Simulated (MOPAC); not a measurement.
# Property calculation, with input and output: BHBr

The run: property calculation of BHBr, multiplicity 2, SMILES [BH]Br. Method and program: PM6-D3H4, unrestricted, dispersion D3H4, COSMO solvent acetonitrile (MOPAC 23.2.5).

The geometry comes from this level: PBE0-D4/def2-TZVP.

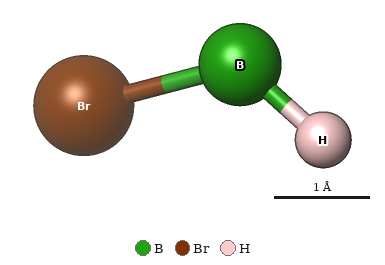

The structure as given in the input (ball-and-stick view, seen at a tilt). Bond lengths as drawn: B–Br 1.87 Å and B–H 1.19 Å.

**The input (run.mop)**
```
PM6-D3H4 EPS=35.7 PI DISP 1SCF VECTORS DENSITY AUX(PRECISION=9) THREADS=1
BBrH

B     -0.094500 1    -0.523000 1    -0.115700 1
Br     1.181000 1     0.563200 1     0.709800 1
H     -1.097400 1    -0.105000 1    -0.607300 1
```

Hardware: 1 thread of Arm Neoverse V1, 24 GiB of memory available, shared host.

Command:
```bash
mopac run.mop
```

**What the program printed**
```
MOPAC v23.2.5
PM6-D3H4 CALCULATION RESULTS

 *  PM6-D3H4   - CORRECT DISPERSION AND HYDROGEN BOND TERMS USING THE D3H4 METHOD
 *  EPS=35.7   - USE COSMO IMPLICIT SOLVATION MODEL
 *  1SCF       - DO 1 SCF AND THEN STOP
 *  THREADS=1  - MULTI-THREADING NOT USED
 *  AUX        - OUTPUT AUXILIARY INFORMATION
 *  VECTORS    - FINAL EIGENVECTORS TO BE PRINTED
 *  DENSITY    - FINAL DENSITY MATRIX TO BE PRINTED
 *  DISP       - PRINT DISPERSION AND HYDROGEN BOND ENERGIES
 *  PI         - BONDS MATRIX, SPLIT INTO SIGMA-PI-DELL COMPONENTS, TO BE PRINTED
PM6-D3H4 EPS=35.7 PI DISP 1SCF VECTORS DENSITY AUX(PRECISION=9) THREADS=1
 BBrH

   ATOM   CHEMICAL          X               Y               Z
  NUMBER   SYMBOL      (ANGSTROMS)     (ANGSTROMS)     (ANGSTROMS)

     1       B         -0.09450000  *  -0.52300000  *  -0.11570000  *
     2      Br          1.18100000  *   0.56320000  *   0.70980000  *
     3       H         -1.09740000  *  -0.10500000  *  -0.60730000  *

          CARTESIAN COORDINATES

    NO.       ATOM           X           Y           Z

     1         B         -0.0945     -0.5230     -0.1157
     2        Br          1.1810      0.5632      0.7098
     3         H         -1.0974     -0.1050     -0.6073

           Empirical Formula: H B Br  =     3 atoms

      MOLECULAR POINT GROUP   :   Cs

          UHF CALCULATION, NO. OF ALPHA ELECTRONS =    6
                           NO. OF BETA  ELECTRONS =    5

 -------------------------------------------------------------------------------
 PM6-D3H4 EPS=35.7 PI DISP 1SCF VECTORS DENSITY AUX(PRECISION=9) THREADS=1
 BBrH

     1SCF WAS SPECIFIED, SO BFGS WAS NOT USED
     SCF FIELD WAS ACHIEVED

                              PM6-D3H4 CALCULATION

          FINAL HEAT OF FORMATION =         36.28137 KCAL/MOL =     151.80124 KJ/MOL

          TOTAL ENERGY            =      -6813.79996 KCAL/MOL = ELECTRONIC ENERGY + CORE-CORE REPULSION + SOLVATION ENERGY
          ENERGY OF ATOMS         =       6850.08894 KCAL/MOL
                              SUM =         36.28897 KCAL/MOL
          DISPERSION ENERGY       =         -0.00760 KCAL/MOL
                              SUM =         36.28137 KCAL/MOL = FINAL HEAT OF FORMATION

          VAN DER WAALS AREA      =         81.07 SQUARE ANGSTROMS

          TOTAL ENERGY            =       -295.47433 EV
          ELECTRONIC ENERGY       =       -132.30405 EV
          CORE-CORE REPULSION     =       -163.17028 EV

          DIELECTRIC ENERGY       =         -0.11181 EV
          COSMO AREA              =         81.07 SQUARE ANGSTROMS
          COSMO VOLUME            =         64.70 CUBIC ANGSTROMS

          IONIZATION POTENTIAL    =          8.321568 EV
          ALPHA SOMO LUMO (EV)    =         -8.322 -0.621
          BETA  SOMO LUMO (EV)    =        -11.046 -0.677
          NO. OF ALPHA ELECTRONS  =          6
          NO. OF BETA  ELECTRONS  =          5
          MOLECULAR WEIGHT        =         91.7219         POINT GROUP:  Cs

          MOLECULAR DIMENSIONS (Angstroms)

            Atom       Atom       Distance
            H     3   Br     2     2.71521
           Br     2    B     1     0.68364
            H     3   Br     2     0.00000

          SCF CALCULATIONS        =          2

          WALL-CLOCK TIME         =      0.016 SECONDS
          COMPUTATION TIME        =      0.012 SECONDS

   ATOM   CHEMICAL          X               Y               Z
  NUMBER   SYMBOL      (ANGSTROMS)     (ANGSTROMS)     (ANGSTROMS)

     1       B         -0.09450000  *  -0.52300000  *  -0.11570000  *
     2      Br          1.18100000  *   0.56320000  *   0.70980000  *
     3       H         -1.09740000  *  -0.10500000  *  -0.60730000  *

                             CARTESIAN COORDINATES

   1    B       -0.094500000    -0.523000000    -0.115700000
   2   Br        1.181000000     0.563200000     0.709800000
   3    H       -1.097400000    -0.105000000    -0.607300000

           Empirical Formula: H B Br  =     3 atoms

      MOLECULAR POINT GROUP   :   Cs

          ALPHA EIGENVECTORS

   Root No.       1         2         3         4         5         6         7         8

                 1 a'      2 a'      3 a'      1 a"      4 a'      5 a'      2 a"      6 a'

               -28.150   -17.068   -12.925   -11.525   -11.277    -8.322    -0.621     0.200

  S   B    1    0.1377    0.7211    0.0017   -0.0002    0.2166    0.5350    0.0000    0.2287
  Px  B    1    0.1052   -0.0587   -0.4797   -0.1221   -0.1713    0.2840   -0.4573    0.3062
  Py  B    1    0.0954    0.1302    0.0908   -0.0277   -0.2477   -0.5344   -0.1045    0.7455
  Pz  B    1    0.0688   -0.0157   -0.2485    0.2262   -0.1231    0.0876    0.8440    0.2582
  S  Br    2    0.9727   -0.1664    0.0998   -0.0001    0.0543   -0.0163   -0.0000   -0.1100
  Px Br    2   -0.0682   -0.3710    0.0882   -0.4583    0.6959    0.0893    0.1225    0.3637
  Py Br    2   -0.0536   -0.2374    0.6764   -0.1041   -0.4504    0.4777    0.0280    0.1837
  Pz Br    2   -0.0436   -0.2304    0.1318    0.8439    0.3226    0.1075   -0.2262    0.2198
  x2 Br    2   -0.0004    0.0109    0.0116    0.0035   -0.0036   -0.0132    0.0065    0.0098
  xz Br    2    0.0038    0.0190    0.0050   -0.0051   -0.0005   -0.0025   -0.0098    0.0116
  z2 Br    2   -0.0022   -0.0049    0.0018   -0.0084   -0.0011   -0.0040   -0.0169   -0.0015
  yz Br    2    0.0037    0.0109   -0.0047   -0.0048    0.0024    0.0077   -0.0117    0.0049
  xy Br    2    0.0053    0.0180   -0.0058    0.0039    0.0032    0.0097    0.0089    0.0091
  S   H    3    0.0211    0.4286    0.4551   -0.0004    0.2303   -0.3025   -0.0001   -0.0691

   Root No.       9        10        11        12        13        14

                 7 a'      8 a'      3 a"      9 a'      4 a"     10 a'

                 4.532   113.789   113.884   113.888   114.219   114.220

  S   B    1   -0.2735   -0.0271   -0.0001   -0.0116    0.0000   -0.0002
  Px  B    1    0.5720   -0.0144   -0.0129    0.0088    0.0010   -0.0011
  Py  B    1   -0.2252   -0.0013   -0.0032   -0.0234    0.0002    0.0016
  Pz  B    1    0.2821   -0.0080    0.0240    0.0015   -0.0018   -0.0004
  S  Br    2   -0.0291   -0.0013    0.0001    0.0019   -0.0000    0.0005
  Px Br    2    0.0179    0.0015   -0.0023    0.0044    0.0006   -0.0008
  Py Br    2    0.0826    0.0039   -0.0006   -0.0014    0.0001    0.0010
  Pz Br    2    0.0199    0.0013    0.0044    0.0021   -0.0012   -0.0003
  x2 Br    2   -0.0066   -0.2161   -0.2249    0.8491    0.3688    0.2123
  xz Br    2    0.0004    0.3522    0.3649    0.5068   -0.4184   -0.5570
  z2 Br    2   -0.0032   -0.2597    0.6474    0.1032   -0.3496    0.6166
  yz Br    2    0.0043    0.5010    0.5094   -0.0578    0.6925    0.0784
  xy Br    2    0.0050    0.7139   -0.3701    0.0846   -0.2952    0.5083
  S   H    3    0.6776   -0.0084   -0.0001   -0.0122    0.0000    0.0025

           BETA EIGENVECTORS

   Root No.       1         2         3         4         5         6         7         8

                 1 a'      2 a'      3 a'      1 a"      4 a'      5 a'      2 a"      6 a'

               -27.467   -16.422   -12.137   -11.457   -11.046    -0.677     0.082     0.899

  S   B    1    0.1407    0.6855    0.0387   -0.0002    0.2230    0.6154   -0.0000    0.1495
  Px  B    1    0.1069   -0.0875   -0.4754   -0.1124   -0.1631    0.3287   -0.4598    0.2399
  Py  B    1    0.0999    0.1886    0.0158   -0.0257   -0.1598   -0.4511   -0.1051    0.8219
  Pz  B    1    0.0703   -0.0240   -0.2554    0.2084   -0.1079    0.1222    0.8486    0.2317
  S  Br    2    0.9712   -0.1705    0.1099   -0.0001    0.0413   -0.0423   -0.0000   -0.1046
  Px Br    2   -0.0728   -0.4055    0.1329   -0.4605    0.6790    0.1492    0.1129    0.3215
  Py Br    2   -0.0532   -0.2109    0.6917   -0.1050   -0.5181    0.3887    0.0258    0.1789
  Pz Br    2   -0.0460   -0.2458    0.1582    0.8486    0.3045    0.1289   -0.2084    0.1963
  x2 Br    2    0.0031    0.0105    0.0113    0.0034   -0.0015   -0.0144    0.0066    0.0112
  xz Br    2    0.0036    0.0195    0.0037   -0.0049    0.0013    0.0003   -0.0099    0.0113
  z2 Br    2   -0.0004   -0.0054    0.0024   -0.0079   -0.0010   -0.0058   -0.0173   -0.0009
  yz Br    2    0.0018    0.0111   -0.0057   -0.0041    0.0031    0.0111   -0.0124    0.0035
  xy Br    2    0.0033    0.0180   -0.0073    0.0034    0.0048    0.0146    0.0093    0.0071
  S   H    3    0.0211    0.4325    0.4165   -0.0004    0.2503   -0.3201   -0.0001   -0.0760

   Root No.       9        10        11        12        13        14

                 7 a'      8 a'      3 a"      9 a'      4 a"     10 a'

                 5.270   114.050   114.052   114.384   114.526   114.591

  S   B    1   -0.2388   -0.0140    0.0002   -0.0276    0.0000    0.0069
  Px  B    1    0.5815    0.0039   -0.0105   -0.0130   -0.0081    0.0135
  Py  B    1   -0.1936   -0.0181   -0.0021   -0.0030   -0.0019   -0.0149
  Pz  B    1    0.2912    0.0003    0.0193   -0.0074    0.0150    0.0055
  S  Br    2   -0.0355   -0.0001    0.0001    0.0024    0.0000   -0.0027
  Px Br    2    0.0346    0.0038   -0.0022    0.0012   -0.0008    0.0013
  Py Br    2    0.1050   -0.0009   -0.0005    0.0044   -0.0002   -0.0022
  Pz Br    2    0.0317    0.0020    0.0040    0.0012    0.0014    0.0004
  x2 Br    2   -0.0067    0.4258   -0.4263    0.0579    0.1194    0.7866
  xz Br    2    0.0014    0.8192    0.5330    0.1238   -0.0739   -0.1528
  z2 Br    2   -0.0038   -0.3644    0.7220    0.0882    0.1653    0.5571
  yz Br    2    0.0051    0.0173   -0.0778    0.4621    0.8563   -0.2153
  xy Br    2    0.0060   -0.1176   -0.0793    0.8711   -0.4684    0.0276
  S   H    3    0.6840   -0.0122    0.0002   -0.0072    0.0000   -0.0030

              NET ATOMIC CHARGES AND DIPOLE CONTRIBUTIONS

  ATOM NO.   TYPE          CHARGE      No. of ELECS.   s-Pop       p-Pop       d-Pop
    1          B           0.212735        2.7873     1.41289     1.37437
    2         Br          -0.253286        7.2533     1.97303     5.27710     0.00315
    3          H           0.040550        0.9594     0.95945
 DIPOLE           X         Y         Z       TOTAL
 POINT-CHG.    -1.747    -1.240    -1.100     2.408
 HYBRID         0.194     0.649     0.186     0.702
 SUM           -1.553    -0.591    -0.914     1.897

                     DENSITY MATRIX IS

               S  B  1   PX  B  1   PY  B  1   PZ  B  1    S Br  2   PX Br  2
 ------------------------------------------------------------------------------
  S  B    1   1.412893
 PX  B    1  -0.013513   0.653783
 PY  B    1  -0.124077  -0.131500   0.454030
 PZ  B    1  -0.022661   0.270892  -0.030295   0.266558
  S Br    2   0.050453   0.110017   0.135544   0.076403   1.973028
 PX Br    2  -0.209749  -0.160035  -0.432465  -0.400822   0.081713   1.712792
 PY Br    2  -0.260080  -0.310408  -0.064153  -0.235709   0.061488  -0.193780
 PZ Br    2  -0.145818  -0.385729  -0.301813   0.234732   0.051875  -0.112496
 X2 Br    2   0.007679  -0.015925   0.012904  -0.005067   0.001329  -0.013784
 XZ Br    2   0.027069  -0.005850   0.008876  -0.004897   0.001635  -0.009644
 Z2 Br    2  -0.010039  -0.000371   0.001277  -0.004669  -0.000413   0.010321
 YZ Br    2   0.021345   0.006257  -0.001445   0.000672   0.000648  -0.001547
 XY Br    2   0.033228   0.005111  -0.000998   0.004730   0.001176  -0.013119
  S  H    3   0.572138  -0.640918   0.254038  -0.315683   0.014939   0.061728

              PY Br  2   PZ Br  2   X2 Br  2   XZ Br  2   Z2 Br  2   YZ Br  2
 ------------------------------------------------------------------------------
 PY Br    2   1.763830
 PZ Br    2  -0.118867   1.800482
 X2 Br    2   0.006035   0.000920   0.000714
 XZ Br    2  -0.003655  -0.016696   0.000518   0.000863
 Z2 Br    2   0.006109  -0.011670  -0.000060  -0.000099   0.000217
 YZ Br    2  -0.010434  -0.011995  -0.000026   0.000427  -0.000107   0.000429
 XY Br    2  -0.017558  -0.001177   0.000122   0.000614  -0.000332   0.000556
  S  H    3   0.022947   0.036242   0.022054   0.021484  -0.001965   0.004076

              XY Br  2    S  H  3
 ------------------------------
 XY Br    2   0.000931
  S  H    3   0.009013   0.959450

          ATOMIC ORBITAL ELECTRON POPULATIONS

     Atom    s        px        py        pz      x^2-y^2     xz        z^2       yz        xy
    1  B   1.41289   0.65378   0.45403   0.26656
    2 Br   1.97303   1.71279   1.76383   1.80048   0.00071   0.00086   0.00022   0.00043   0.00093
    3  H   0.95945

          SIGMA-PI BOND-ORDER MATRIX

                 S-SIGMA    P-SIGMA      P-PI     S-SIGMA    P-SIGMA      P-PI
                  B  1       B  1       B  1      Br  2      Br  2      Br  2
------------------------------------------------------------------------------
 S-SIGMA  B  1   0.462786
 P-SIGMA  B  1   0.000000   1.136777
   P-PI   B  1   0.000000   0.000000   0.298804
 S-SIGMA Br  2   0.002545   0.035244   0.001069   0.039082
 P-SIGMA Br  2   0.128848   0.520039   0.003349   0.000000   0.657864
   P-PI  Br  2   0.004051   0.006685   0.294228   0.000000   0.000000   0.304986
 D-SIGMA Br  2   0.000000   0.000000   0.000000   0.000000   0.000000   0.000000
   D-PI  Br  2   0.000000   0.000000   0.000000   0.000000   0.000000   0.000000
  D-DELL Br  2   0.000000   0.000000   0.000000   0.000000   0.000000   0.000000
 S-SIGMA  H  3   0.327342   0.574809   0.000158   0.000223   0.005629   0.000022

                 D-SIGMA      D-PI      D-DELL    S-SIGMA
                 Br  2      Br  2      Br  2       H  3
------------------------------------------------------
 D-SIGMA Br  2   0.000000
   D-PI  Br  2   0.000000   0.000000
  D-DELL Br  2   0.000000   0.000000   0.000000
 S-SIGMA  H  3   0.000000   0.000000   0.000000   0.908183

                    (SZ)    =    0.500000
                    (S**2)  =    0.754369

          ATOMIC ORBITAL SPIN POPULATIONS

    Atom   Total    s     px     py     pz   x^2-y^2  xz     z^2    yz     xy
         Atomic
    1  B  0.7413  0.331  0.085  0.310  0.015
    2 Br  0.1465  0.001 -0.008  0.153 -0.000  0.000  0.000  0.000  0.000  0.000
    3  H  0.1122  0.112

 *                    *
 * JOB ENDED NORMALLY *
 *                    *

 TOTAL JOB TIME:             0.02 SECONDS

 == MOPAC DONE ==
```

**Key numbers**

| quantity | value |
| --- | --- |
| outcome | converged |
| total energy | −10.858481 hartree |
| dispersion energy | −0.000012 hartree |
| heat of formation | 36.28 kcal/mol |
| basis functions | 14 |
| ⟨S²⟩ | 0.754 |
| dipole moment | 1.90 D |
| peak memory | 0.12 GiB |

**Notes**

MOPAC's energies along a path are heats of formation.
